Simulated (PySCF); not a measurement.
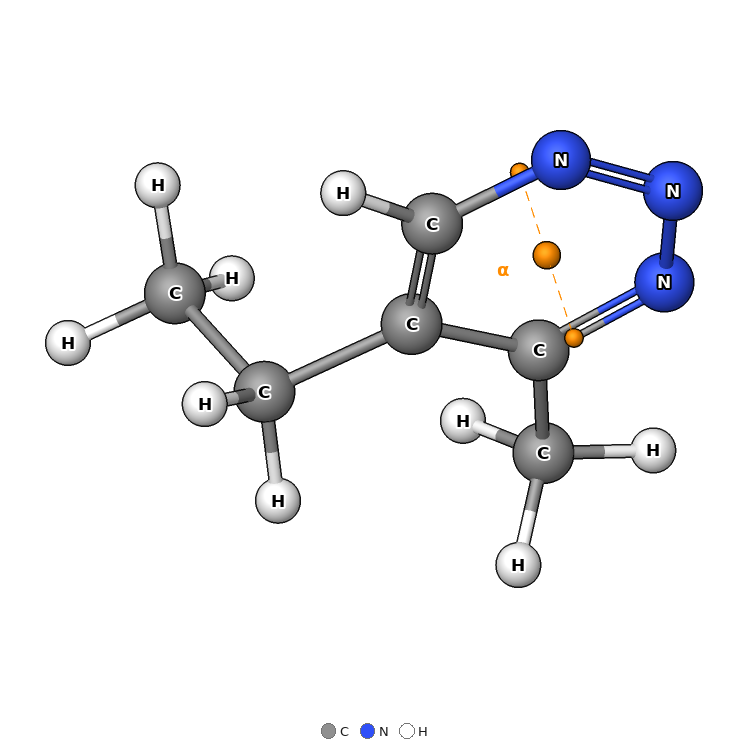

The small points mark where nucleus-independent chemical shifts (NICS) were computed: at the centre of each lettered ring and 1 Å above and below it. The geometry was computed by an optimisation with GFN2-xTB. No frequency run is at hand to confirm it as a minimum. Level of theory: GIAO PBE0/pcSseg-1 NMR shielding, non-relativistic, gas phase (PySCF 2.14.0).

Give NICS(0), NICS(1) and the out-of-plane component NICS(1)zz for each ring (means of the two sides).

| ring | members | NICS(0) | NICS(1) | NICS(1)zz |
| --- | --- | --- | --- | --- |
| α | C3N3 | −4.4 | −11.5 | −27.3 |

Values in ppm.

**What do the values say about the ring currents?**

Ring α: diatropic, as in an aromatic ring. NICS is one index among several.

Timing: the PBE0/pcSseg-1 NMR shielding run behind this (18 atoms in its input) took 37 s of wall time on one thread of Arm Neoverse V1, with a peak memory of 0.87 GiB. The host was shared with other jobs, which can slow a run.
